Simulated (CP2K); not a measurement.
# PM3 run of GeH3F (SMILES [F][GeH3])

Aim: the vertical singlet–triplet gap of GeH3F at PM3, from 2 runs. 

The calculation is run with CP2K 2026.2.

5 further runs of the same task are left out: 4 that didn't finish, 1 set aside as unsound or not needed.

### Step 1. The structure to begin with

GeH3F has 5 atoms, charge 0, and is taken as a singlet. As SMILES, `[F][GeH3]`. The coordinates come from a PBE0-D4/def2-TZVP relaxation.

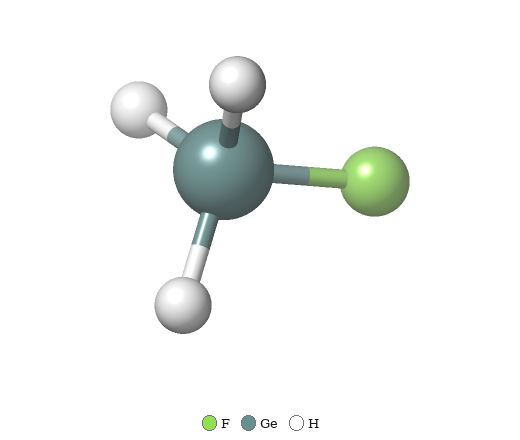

The structure, seen from a chosen angle (fluorine green, germanium teal, hydrogen white).

### Step 2. A single-point energy at PM3

Input file molecule.pdb:

```
HETATM    1 F    MOL A   1      -1.046   0.474   1.162  1.00  0.00           F
HETATM    2 Ge   MOL A   1       0.068  -0.042  -0.073  1.00  0.00          GE
HETATM    3 H    MOL A   1       1.331  -0.512   0.659  1.00  0.00           H
HETATM    4 H    MOL A   1      -0.628  -1.178  -0.831  1.00  0.00           H
HETATM    5 H    MOL A   1       0.325   1.184  -0.958  1.00  0.00           H
END
```

Input file run.inp:

```
&global
 project_name run
 run_type ENERGY
 print_level MEDIUM
&end global
&force_eval
 method Quickstep
 &dft
  # Quickstep
  &qs
   method PM3
   eps_default 1.0E-10
   &se
    &coulomb
     cutoff [angstrom] 50
     rc_range [angstrom] 0
    &end coulomb
    &exchange
     cutoff [angstrom] 50
     rc_range [angstrom] 0
    &end exchange
   &end se
  &end qs
  &poisson
   periodic NONE
   poisson_solver ANALYTIC
  &end poisson
  &scf
   scf_guess ATOMIC
   eps_scf 1.0E-06
   max_scf 150
   added_mos 8
   &diagonalization
    algorithm STANDARD
   &end diagonalization
   &mixing
    method DIRECT_P_MIXING
    alpha 0.4
   &end mixing
  &end scf
  # extra output
  &print
   &moments
    periodic F
    reference COM
    max_moment 1
   &end moments
   &mo ON
    energies T
    occupation_numbers T
    ndigits 6
    &each
     qs_scf 0
    &end each
    add_last NUMERIC
   &end mo
   &hirshfeld OFF
   &end hirshfeld
  &end print
 &end dft
 # structure
 &subsys
  # vacuum box
  &cell
   abc 14.4 14.4 14.1
   periodic NONE
  &end cell
  &topology
   coord_file_name molecule.pdb
   coord_file_format PDB
   conn_file_format OFF
   &center_coordinates
   &end center_coordinates
  &end topology
 &end subsys
&end force_eval
```

Launch:

```
OMP_NUM_THREADS=1 cp2k.psmp run.inp > run.out
```

Output:

```text
CP2K| version string:                                       CP2K version 2026.2
[...]
 GLOBAL| Method name                                                        CP2K
[...]
 GLOBAL| Run type                                                         ENERGY
[...]
 *** WARNING in qs_environment.F:2210 :: More added MOs requested than     ***
 *** available. The full set of unoccupied MOs will be used. Use           ***
 *** 'ADDED_MOS -1' to always use all available MOs and to get rid of this ***
[...]
                             - Atoms:                                          5
[...]
                             - Spherical basis functions:                     11
[...]
 Number of electrons:                                                         14
[...]
     1 P_Mix/Diag. 0.40E+00    0.0     0.66277785       -19.2353695763 -1.92E+01
[...]
    15 DIIS/Diag.  0.37E-06    0.0     0.00000085       -21.0933273599 -2.27E-11
  *** SCF run converged in    15 steps ***
  Core-core repulsion energy [eV]:                            354.12296187788553
  Core Hamiltonian energy [eV]:                              -965.69076525408707
  Two-electron integral energy [eV]:                           75.17835154797984
  Electronic energy [eV]:                                    -928.10158948009723
  Total energy [eV]:                                         -573.97862760221165
  Atomic reference energy [eV]:                               572.23103662632650
  Heat of formation [kcal/mol]:                               -40.30040848298823
[...]
 SE_DIPOLE| Moment [Debye]         -1.31695256       0.60922633       1.45941581
 SE_DIPOLE| Derivative [a.u.]       0.00000000       0.00000000       0.00000000
 ENERGY| Total FORCE_EVAL ( QS ) energy [hartree]            -21.093327359898954
[...]
```

Run time: 0.26 s. Hardware: 1 thread of Arm Neoverse V1, shared host.

### Step 3. The triplet, same level

molecule.pdb is that of step 2.

Input file molecule.inp:

```
&GLOBAL
    PROJECT_NAME molecule
    RUN_TYPE ENERGY
    PRINT_LEVEL MEDIUM
&END GLOBAL
&FORCE_EVAL
    METHOD Quickstep
    &DFT
        MULTIPLICITY 3
        UKS T
        ! Quickstep
        &QS
            METHOD PM3
            EPS_DEFAULT 1.0E-10
            &SE
                &COULOMB
                    CUTOFF [angstrom] 50
                    RC_RANGE [angstrom] 0
                &END COULOMB
                &EXCHANGE
                    CUTOFF [angstrom] 50
                    RC_RANGE [angstrom] 0
                &END EXCHANGE
            &END SE
        &END QS
        ! cluster boundary conditions
        &POISSON
            PERIODIC NONE
            POISSON_SOLVER ANALYTIC
        &END POISSON
        ! SCF settings
        &SCF
            SCF_GUESS ATOMIC
            EPS_SCF 1.0E-06
            MAX_SCF 150
            ADDED_MOS 8
            &DIAGONALIZATION
                ALGORITHM STANDARD
            &END DIAGONALIZATION
            &MIXING
                METHOD DIRECT_P_MIXING
                ALPHA 0.4
            &END MIXING
        &END SCF
        &PRINT
            &MOMENTS
                PERIODIC F
                REFERENCE COM
                MAX_MOMENT 1
            &END MOMENTS
            &MO ON
                ENERGIES T
                OCCUPATION_NUMBERS T
                NDIGITS 6
                &EACH
                    QS_SCF 0
                &END EACH
                ADD_LAST NUMERIC
            &END MO
            &HIRSHFELD OFF
            &END HIRSHFELD
        &END PRINT
    &END DFT
    &SUBSYS
        ! vacuum box
        &CELL
            ABC 14.4 14.4 14.1
            PERIODIC NONE
        &END CELL
        &TOPOLOGY
            COORD_FILE_NAME molecule.pdb
            COORD_FILE_FORMAT PDB
            CONN_FILE_FORMAT OFF
            &CENTER_COORDINATES
            &END CENTER_COORDINATES
        &END TOPOLOGY
    &END SUBSYS
&END FORCE_EVAL
```

Launch:

```
OMP_NUM_THREADS=1 cp2k.psmp -i molecule.inp -o molecule.out
```

Output:

```text
CP2K| version string:                                       CP2K version 2026.2
[...]
 GLOBAL| Method name                                                        CP2K
[...]
 GLOBAL| Run type                                                         ENERGY
[...]
 *** WARNING in qs_environment.F:2191 :: More ADDED_MOs requested for beta ***
 *** spin than available.                                                  ***
 *** WARNING in qs_environment.F:2210 :: More added MOs requested than     ***
 *** available. The full set of unoccupied MOs will be used. Use           ***
 *** 'ADDED_MOS -1' to always use all available MOs and to get rid of this ***
[...]
                             - Atoms:                                          5
[...]
                             - Spherical basis functions:                     11
[...]
 Number of electrons:                                                          8
[...]
     1 P_Mix/Diag. 0.40E+00    0.0     0.38155768       -19.2353695763 -1.92E+01
[...]
    77 DIIS/Diag.  0.65E-06    0.0     0.00000068       -20.9040097566 -9.09E-12
  *** SCF run converged in    77 steps ***
  Core-core repulsion energy [eV]:                            354.12296187788553
  Core Hamiltonian energy [eV]:                              -947.38554345676073
  Two-electron integral energy [eV]:                           48.87109590275186
  Electronic energy [eV]:                                    -922.94999550538478
  Total energy [eV]:                                         -568.82703362749930
  Atomic reference energy [eV]:                               572.23103662632650
  Heat of formation [kcal/mol]:                                78.49818019377835
[...]
 SE_DIPOLE| Moment [Debye]         -0.98731675       0.39194009      -0.08525952
 SE_DIPOLE| Derivative [a.u.]       0.00000000       0.00000000       0.00000000
 ENERGY| Total FORCE_EVAL ( QS ) energy [hartree]            -20.904009756580109
[...]
```

It took 0.4 s on 1 thread of Arm Neoverse V1, shared host.

### Step 4. What came out

Level: PM3.

| quantity | value |
| --- | --- |
| singlet: total energy | -21.09333 Eh |
| singlet: dipole moment | 2.06 D |
| singlet: HOMO energy | -12.01 eV |
| singlet: LUMO energy | 0.26 eV |
| singlet: HOMO–LUMO gap | 12.27 eV |
| singlet: heat of formation | -40.3 kcal/mol |
| triplet: total energy | -20.90401 Eh |
| triplet: dipole moment | 1.07 D |
| triplet: HOMO energy (highest over α and β) | -7.27 eV |
| triplet: LUMO energy (lowest over α and β) | -4.72 eV |
| triplet: heat of formation | 78.5 kcal/mol |
| vertical energy of the triplet above the singlet | 5.152 eV |

**Reading.** At this shape the triplet lies 5.15 eV (119 kcal/mol) above the singlet.
